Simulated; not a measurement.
# AlB₂/SiC/TaN, plane by plane

A film of SiC between AlB₂ and TaN, with empty space beyond the electrodes. The atoms were relaxed with PBE.

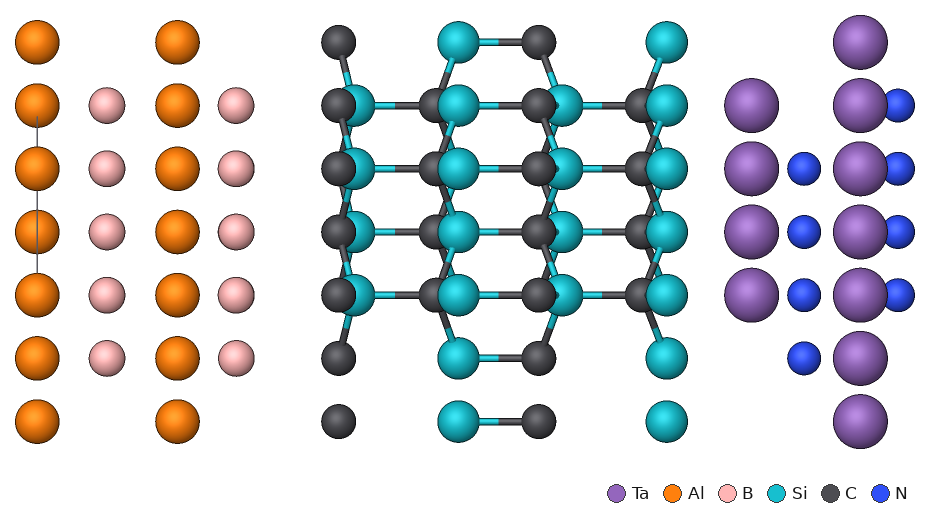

SiC has the wurtzite structure here. Left to right the picture shows four planes of AlB₂, eight planes that each hold Si or C, and four planes of TaN. From its first to its last plane the SiC film measures 8.02 Å. Next to it the electrodes' nearest planes stand 2.51 Å away on the left and 2.07 Å on the right. To share one net in the plane, the materials are stretched (+) or compressed (−) along the interface: AlB₂ by +2.7 % and TaN by −1.1 %.

```
plane  atoms  distance to the next (Å)
    1   1 Al                      1.70
    2    2 B                      1.72
    3   1 Al                      1.43
    4    2 B                      2.51
    5    1 C                      0.38
    6   1 Si                      2.00
    7    1 C                      0.55
    8   1 Si                      1.96
    9    1 C                      0.57
   10   1 Si                      1.96
   11    1 C                      0.60
   12   1 Si                      2.07
   13   1 Ta                      1.28
   14    1 N                      1.37
   15   1 Ta                      0.92
   16    1 N
```

Run time: 55 s on 4 threads of Arm Neoverse V1, shared host (relaxation of atoms, PBE, TaAlSi2B2C2N, 18 atoms, k-mesh 8×8×1, cutoff 420 eV).
